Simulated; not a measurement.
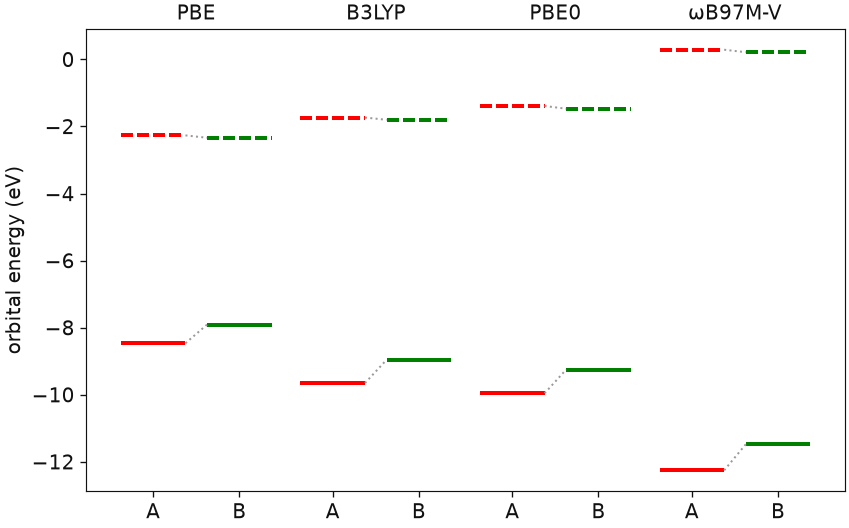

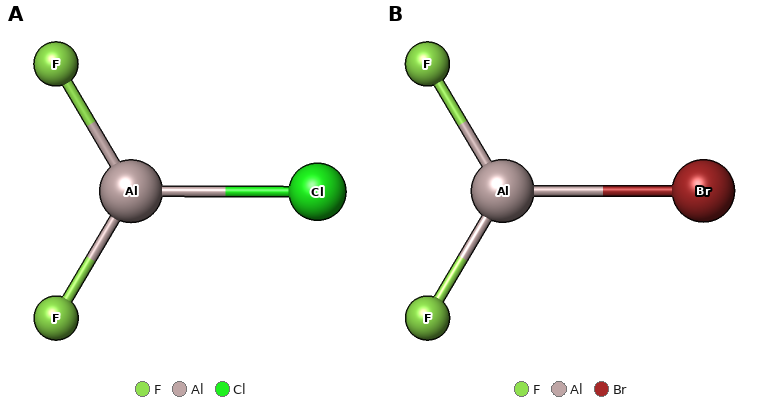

One change: A, AlClF₂ (SMILES [F][Al]([F])[Cl]), becomes B, AlBrF₂ (SMILES [F][Al]([F])[Br]). Cl on Al is replaced by Br. HOMO (solid) and LUMO (dashed) computed in def2-TZVPP at PBE0-D4/def2-TZVP geometries, both minima by their frequencies, gas phase. Empty levels above zero depend strongly on the basis.

### What does the change do to HOMO and LUMO?

PBE: the HOMO rises by 0.56 eV, the LUMO falls by 0.07 eV, and the separation goes from 6.20 to 5.57 eV. B3LYP: the HOMO rises by 0.69 eV, the LUMO falls by 0.07 eV, and the separation goes from 7.92 to 7.16 eV. PBE0: the HOMO rises by 0.71 eV, the LUMO falls by 0.08 eV, and the separation goes from 8.57 to 7.78 eV. ωB97M-V: the HOMO rises by 0.77 eV, the LUMO falls by 0.07 eV, and the separation goes from 12.54 to 11.69 eV.

### Do the functionals agree on the effect?

They agree on the direction for both levels; the HOMO shift lies between 0.56 and 0.77 eV and the LUMO shift between −0.08 and −0.07 eV, while the separations themselves differ by up to 6.3 eV between functionals.
